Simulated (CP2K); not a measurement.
# CH5NSi (SMILES C[Si]N): AM1

Aim: the vertical ionisation energy of CH5NSi at AM1, from 2 runs. 

The results are computed with CP2K 2026.2.

2 further runs of the same task are left out: 2 set aside as unsound or not needed. Runs told in other sessions of the task aren't counted.

### 1 Starting point

CH5NSi has 8 atoms, charge 0, and is taken as a singlet. SMILES: `C[Si]N`. Geometry: relaxed at PBE0-D4/def2-TZVP. This is one conformer, not always the lowest.

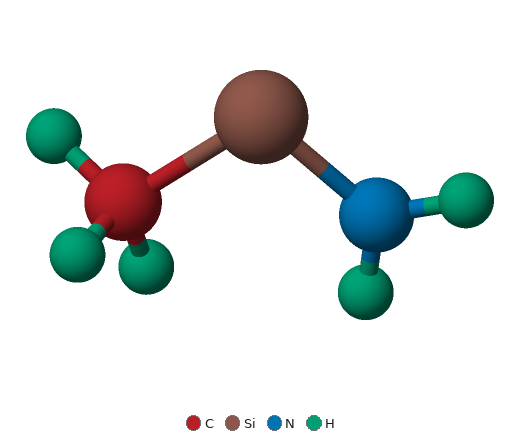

The structure, seen from a chosen angle (carbon red, silicon brown, nitrogen blue, hydrogen teal).

### 2 The energy at AM1

mol.inp reads:

```
&GLOBAL
  PROJECT mol
  RUN_TYPE ENERGY
  PRINT_LEVEL MEDIUM
&END GLOBAL

&FORCE_EVAL
  METHOD QS
  &DFT
    # Quickstep
    &QS
      METHOD AM1
      EPS_DEFAULT 1.0E-10
      &SE
        &COULOMB
          CUTOFF [angstrom] 50
          RC_RANGE [angstrom] 0
        &END COULOMB
        &EXCHANGE
          CUTOFF [angstrom] 50
          RC_RANGE [angstrom] 0
        &END EXCHANGE
      &END SE
    &END QS
    &POISSON
      PERIODIC NONE
      POISSON_SOLVER ANALYTIC
    &END POISSON
    &SCF
      SCF_GUESS ATOMIC
      EPS_SCF 1.0E-07
      MAX_SCF 80
      ADDED_MOS 4
      &DIAGONALIZATION
        ALGORITHM STANDARD
      &END DIAGONALIZATION
      &MIXING
        METHOD DIRECT_P_MIXING
        ALPHA 0.4
      &END MIXING
    &END SCF
    &PRINT
      &MOMENTS
        PERIODIC F
        REFERENCE COM
        MAX_MOMENT 1
      &END MOMENTS
      &MO ON
        ENERGIES T
        OCCUPATION_NUMBERS T
        NDIGITS 6
        &EACH
          QS_SCF 0
        &END EACH
        ADD_LAST NUMERIC
      &END MO
      &HIRSHFELD OFF
      &END HIRSHFELD
    &END PRINT
  &END DFT
  &SUBSYS
    # box in angstrom
    &CELL
      ABC 15.1 15.3 14.6
      PERIODIC NONE
    &END CELL
    &COORD
      C      6.780100     8.520850     6.804900
      Si     8.403900     8.349950     7.784700
      N      8.372300     6.661750     8.047700
      H      6.413700     7.594350     6.352700
      H      6.877600     9.279550     6.022900
      H      6.008700     8.891150     7.492900
      H      9.091300     6.194250     8.577100
      H      7.665300     6.020450     7.717300
    &END COORD
  &END SUBSYS
&END FORCE_EVAL
```

Launch:

```console
$ OMP_NUM_THREADS=1 cp2k.psmp mol.inp > mol.out
```

The program printed:

```text
CP2K| version string:                                       CP2K version 2026.2
[...]
 GLOBAL| Method name                                                        CP2K
[...]
 GLOBAL| Run type                                                         ENERGY
[...]
                             - Atoms:                                          8
[...]
                             - Spherical basis functions:                     17
[...]
 Number of electrons:                                                         18
[...]
     1 P_Mix/Diag. 0.40E+00    0.0     0.71813343       -13.2314522058 -1.32E+01
[...]
    23 DIIS/Diag.  0.55E-07    0.0     0.00000004       -17.9180637341 -2.13E-14
  *** SCF run converged in    23 steps ***
  Core-core repulsion energy [eV]:                            821.44099641107402
  Core Hamiltonian energy [eV]:                              -775.04041506740896
  Two-electron integral energy [eV]:                        -1067.95178315598832
  Electronic energy [eV]:                                   -1309.01630664540312
  Total energy [eV]:                                         -487.57531023432904
  Atomic reference energy [eV]:                               487.51506536362393
  Heat of formation [kcal/mol]:                                -1.38927983259409
[...]
 SE_DIPOLE| Moment [Debye]          0.69256017       2.25984430      -0.01626612
 SE_DIPOLE| Derivative [a.u.]       0.00000000       0.00000000       0.00000000
 ENERGY| Total FORCE_EVAL ( QS ) energy [hartree]            -17.918063734081386
[...]
```

It took 0.43 s on 1 thread of Arm Neoverse V1, shared host.

### 3 The doublet cation

gas.inp reads:

```
&GLOBAL
    PROJECT_NAME gas
    RUN_TYPE ENERGY
    PRINT_LEVEL MEDIUM
&END GLOBAL

&FORCE_EVAL
    METHOD QUICKSTEP
    &DFT
        CHARGE 1
        MULTIPLICITY 2
        UKS T
        &QS
            METHOD AM1
            EPS_DEFAULT 1.0E-10
            &SE
                &COULOMB
                    CUTOFF [angstrom] 50
                    RC_RANGE [angstrom] 0
                &END COULOMB
                &EXCHANGE
                    CUTOFF [angstrom] 50
                    RC_RANGE [angstrom] 0
                &END EXCHANGE
            &END SE
        &END QS
        &POISSON
            PERIODIC NONE
            POISSON_SOLVER ANALYTIC
        &END POISSON
        &SCF
            SCF_GUESS ATOMIC
            EPS_SCF 1.0E-07
            MAX_SCF 80
            ADDED_MOS 4
            &DIAGONALIZATION
                ALGORITHM STANDARD
            &END DIAGONALIZATION
            &MIXING
                METHOD DIRECT_P_MIXING
                ALPHA 0.4
            &END MIXING
        &END SCF
        &PRINT
            &MOMENTS
                PERIODIC F
                REFERENCE COM
                MAX_MOMENT 1
            &END MOMENTS
            &MO ON
                ENERGIES T
                OCCUPATION_NUMBERS T
                NDIGITS 6
                &EACH
                    QS_SCF 0
                &END EACH
                ADD_LAST NUMERIC
            &END MO
            &HIRSHFELD OFF
            &END HIRSHFELD
        &END PRINT
    &END DFT
    &SUBSYS
        &CELL
            ABC 15.1 15.3 14.6
            PERIODIC NONE
        &END CELL
        &COORD
            C      6.780100     8.520850     6.804900
            Si     8.403900     8.349950     7.784700
            N      8.372300     6.661750     8.047700
            H      6.413700     7.594350     6.352700
            H      6.877600     9.279550     6.022900
            H      6.008700     8.891150     7.492900
            H      9.091300     6.194250     8.577100
            H      7.665300     6.020450     7.717300
        &END COORD
    &END SUBSYS
&END FORCE_EVAL
```

Launch:

```console
$ OMP_NUM_THREADS=1 cp2k.psmp -i gas.inp > gas.out 2>&1
```

The program printed:

```text
CP2K| version string:                                       CP2K version 2026.2
[...]
 GLOBAL| Method name                                                        CP2K
[...]
 GLOBAL| Run type                                                         ENERGY
[...]
                             - Atoms:                                          8
[...]
                             - Spherical basis functions:                     17
[...]
 Number of electrons:                                                          9
[...]
     1 P_Mix/Diag. 0.40E+00    0.0     0.36252690       -12.8339859904 -1.28E+01
[...]
    29 DIIS/Diag.  0.33E-07    0.0     0.00000004       -17.6589375359 -6.04E-14
  *** SCF run converged in    29 steps ***
  Core-core repulsion energy [eV]:                            821.44099641107402
  Core Hamiltonian energy [eV]:                              -748.98038384594372
  Two-electron integral energy [eV]:                        -1105.96948070936855
  Electronic energy [eV]:                                   -1301.96512420062800
  Total energy [eV]:                                         -480.52412778955397
  Atomic reference energy [eV]:                               487.51506536362393
  Heat of formation [kcal/mol]:                               161.21486308968451
[...]
 SE_DIPOLE| Moment [Debye]         -1.95323982      -0.11306529      -1.21185037
 SE_DIPOLE| Derivative [a.u.]       0.00000000       0.00000000       0.00000000
 ENERGY| Total FORCE_EVAL ( QS ) energy [hartree]            -17.658937535945153
[...]
```

Run time: 0.45 s. Hardware: 1 thread of Arm Neoverse V1, shared host.

### 4 What came out

At AM1:

```
                                          quantity           value
                      singlet CH5NSi: total energy    -17.91806 Eh
                     singlet CH5NSi: dipole moment          2.36 D
                       singlet CH5NSi: HOMO energy        -7.34 eV
                       singlet CH5NSi: LUMO energy        -0.01 eV
                     singlet CH5NSi: HOMO–LUMO gap         7.33 eV
                 singlet CH5NSi: heat of formation   -1.4 kcal/mol
                      doublet cation: total energy    -17.65894 Eh
doublet cation: HOMO energy (highest over α and β)       -15.68 eV
 doublet cation: LUMO energy (lowest over α and β)        -6.73 eV
                 doublet cation: heat of formation  161.2 kcal/mol
vertical ionisation energy (to the doublet cation)        7.051 eV
```

**Reading.** The vertical ionisation energy comes to 7.05 eV (163 kcal/mol).
